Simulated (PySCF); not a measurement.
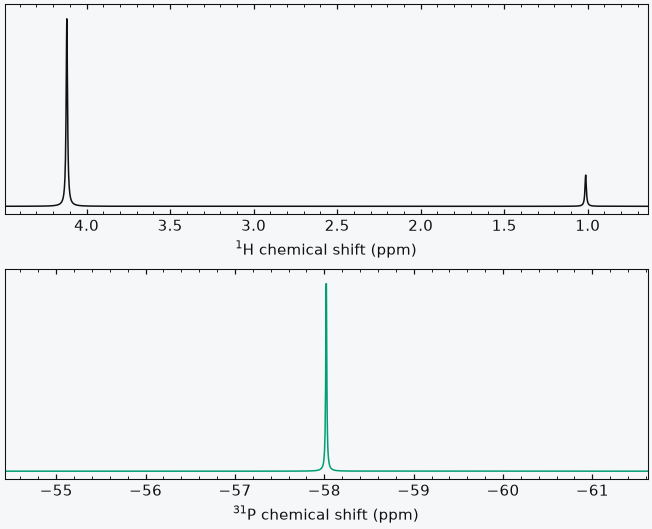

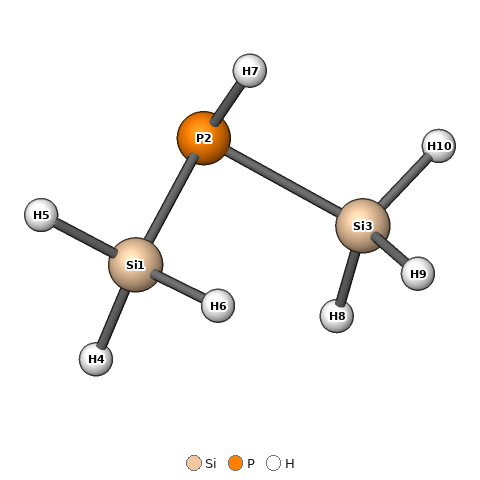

Spectrum and numbered structure of Si₂PH₇, SMILES [SiH3]P[SiH3]. GIAO shifts, PBE0/pcSseg-1 (IEF-PCM benzene) in PySCF 2.14.0, at a PBE0-D3(BJ)/def2-SVP geometry (no frequency check), against TMS for ¹H and PH₃ for ³¹P computed at the same level (³¹P: the usual scale starts at 85 % H₃PO₄ instead). fully decoupled, line heights follow the number of nuclei, widths are arbitrary (no quadrupolar broadening); values of one conformer, averaged over methyl-type rotors and exact or near symmetry.

### Which atoms give which ¹H line?

```csv
δ (ppm),nuclei,atoms
4.12,6,"H4, H5, H6, H8, H9, H10"
1.01,1,H7
```

### Where does the ³¹P line lie?

At −58.0 ppm (P2).

Cost: the PBE0/pcSseg-1 NMR shielding run behind this (10 atoms in its input) took 6 s (wall time) on one thread of Arm Neoverse V1, with a peak memory of 0.72 GiB. The host was shared with other jobs, which can slow a run.
